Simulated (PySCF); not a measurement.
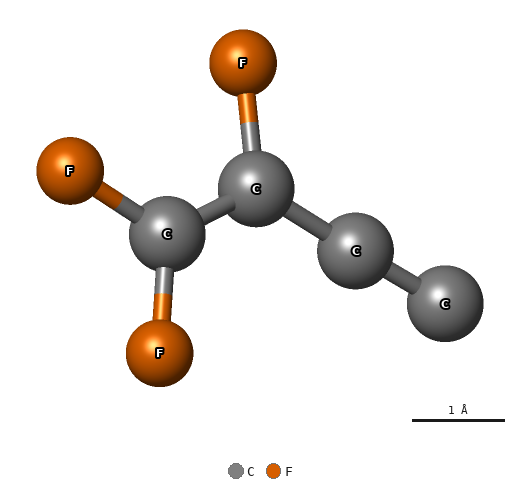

Fig. 1: The input geometry (ball-and-stick view, seen at a tilt).

C$_{4}$F$_{3}$ (charge −1): spin–spin coupling calculation

System: C$_{4}$F$_{3}$, charge −1.
Method: wB97X/LANL2DZ indirect spin-spin coupling, non-relativistic, gas phase (PySCF 2.14.0).

The run did not end well. The geometry comes from this level: GFN2-xTB.

Input
```
{"job": {"kind": "j", "xc": "wB97X", "basis": "LANL2DZ", "scf": {"diis": false, "max_cycle": 82}}, "charge": -1, "multiplicity": 1}
C      2.679228    -0.002822    -0.234706
C      1.460227     0.187098    -0.093800
C      0.102662     0.436751     0.070323
F     -0.306228     1.745351     0.353981
C     -0.913060    -0.437203    -0.008693
F     -2.243986    -0.162341     0.157291
F     -0.775509    -1.761928    -0.271472
```

The first line tells a small driver script what to run in PySCF; the rest is the geometry in Å.

Machine: 1 CPU thread, shared host.

Launched with:
```bash
OMP_NUM_THREADS=1 python <driver script> task.json out
```

The program's output
```
final grid: 79648 points
cycle   1  E = -451.4613675545  dE =  1.287e+00  |g| = 9.563e-01  |ddm| = 3.288e+00
cycle   2  E = -451.3889525240  dE =  7.242e-02  |g| = 1.192e+00  |ddm| = 2.493e+00
cycle   3  E = -451.2611524660  dE =  1.278e-01  |g| = 1.380e+00  |ddm| = 2.378e+00
cycle   4  E = -450.9917744468  dE =  2.694e-01  |g| = 1.734e+00  |ddm| = 3.657e+00
cycle   5  E = -450.4358637882  dE =  5.559e-01  |g| = 2.234e+00  |ddm| = 4.124e+00
cycle   6  E = -447.6439189132  dE =  2.792e+00  |g| = 3.189e+00  |ddm| = 4.889e+00
cycle   7  E = -435.7830834663  dE =  1.186e+01  |g| = 4.994e+00  |ddm| = 2.763e+01
cycle   8  E = -427.5751909641  dE =  8.208e+00  |g| = 5.328e+00  |ddm| = 2.967e+01
cycle   9  E = -367.3415106491  dE =  6.023e+01  |g| = 7.256e+00  |ddm| = 6.190e+01
cycle  10  E = -359.8755589272  dE =  7.466e+00  |g| = 7.537e+00  |ddm| = 6.433e+01
[... 62 cycles left out ...]
cycle  73  E = -339.8795747641  dE =  6.876e+00  |g| = 5.830e+00  |ddm| = 3.884e+01
cycle  74  E = -346.7551926407  dE = -6.876e+00  |g| = 6.185e+00  |ddm| = 3.884e+01
cycle  75  E = -339.8795747641  dE =  6.876e+00  |g| = 5.830e+00  |ddm| = 3.884e+01
cycle  76  E = -346.7551926407  dE = -6.876e+00  |g| = 6.185e+00  |ddm| = 3.884e+01
cycle  77  E = -339.8795747641  dE =  6.876e+00  |g| = 5.830e+00  |ddm| = 3.884e+01
cycle  78  E = -346.7551926407  dE = -6.876e+00  |g| = 6.185e+00  |ddm| = 3.884e+01
cycle  79  E = -339.8795747641  dE =  6.876e+00  |g| = 5.830e+00  |ddm| = 3.884e+01
cycle  80  E = -346.7551926407  dE = -6.876e+00  |g| = 6.185e+00  |ddm| = 3.884e+01
cycle  81  E = -339.8795747641  dE =  6.876e+00  |g| = 5.830e+00  |ddm| = 3.884e+01
cycle  82  E = -346.7551926407  dE = -6.876e+00  |g| = 6.185e+00  |ddm| = 3.884e+01
SCF not converged, last energy = -346.7551926407
```

Outcome

- outcome: not converged
- total energy: −346.755193 hartree
- HOMO: −59.72 eV
- LUMO: −58.45 eV
- wall time: 10 s
- peak memory: 0.43 GiB

What went wrong

Some settings of this run were drawn to be unusual or wrong. The run did not converge. At least one of its steps failed, so the values that rest on that step are not results.

Hardware: one thread of Arm Neoverse V2. The machine was shared with other jobs.
